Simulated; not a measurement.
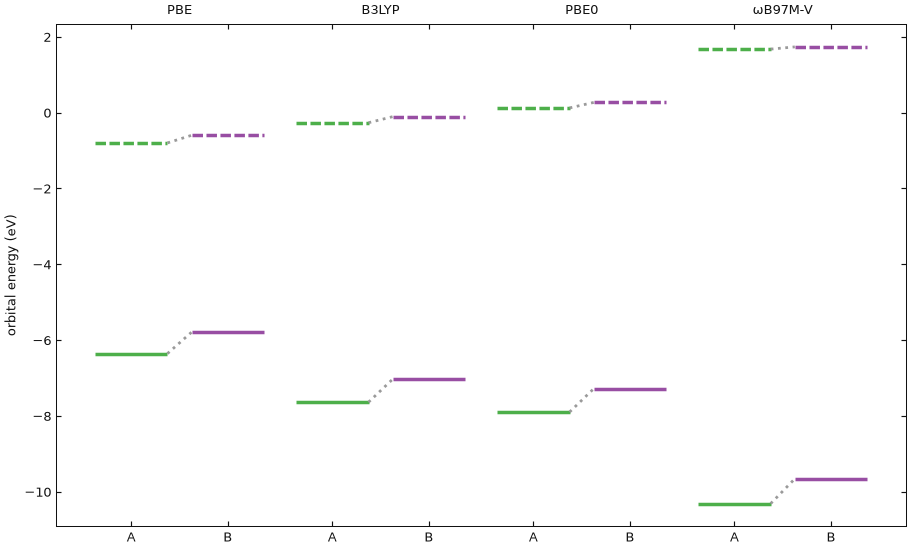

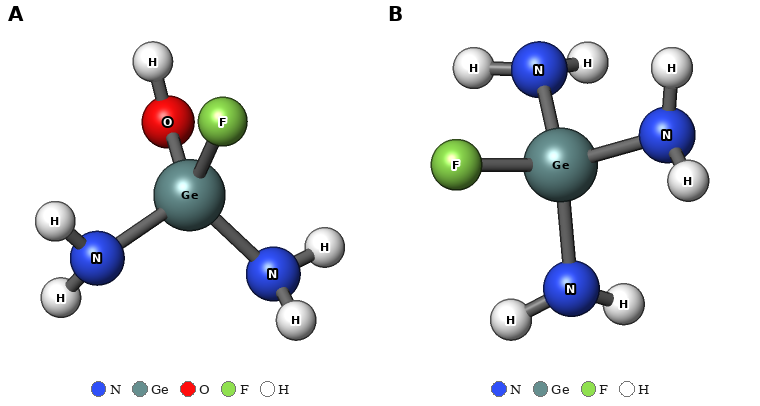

One change: A, GeN₂H₅OF (SMILES [NH2][Ge]([NH2])([OH])[F]), becomes B, GeN₃H₆F (SMILES [NH2][Ge]([NH2])([NH2])[F]). OH on Ge is replaced by NH₂. HOMO (solid) and LUMO (dashed) computed in def2-TZVPP at PBE0-D4/def2-TZVP geometries, both minima by their frequencies, gas phase. Empty levels above zero depend strongly on the basis.

Q: What does the change do to HOMO and LUMO?

A: PBE: the HOMO rises by 0.57 eV, the LUMO rises by 0.20 eV, and the separation goes from 5.56 to 5.19 eV. B3LYP: the HOMO rises by 0.61 eV, the LUMO rises by 0.16 eV, and the separation goes from 7.37 to 6.92 eV. PBE0: the HOMO rises by 0.62 eV, the LUMO rises by 0.15 eV, and the separation goes from 8.02 to 7.55 eV. ωB97M-V: the HOMO rises by 0.65 eV, the LUMO rises by 0.06 eV, and the separation goes from 11.99 to 11.39 eV.

Q: Do the functionals agree on the effect?

A: They agree on the direction for both levels; the HOMO shift lies between 0.57 and 0.65 eV and the LUMO shift between 0.06 and 0.20 eV, while the separations themselves differ by up to 6.4 eV between functionals.
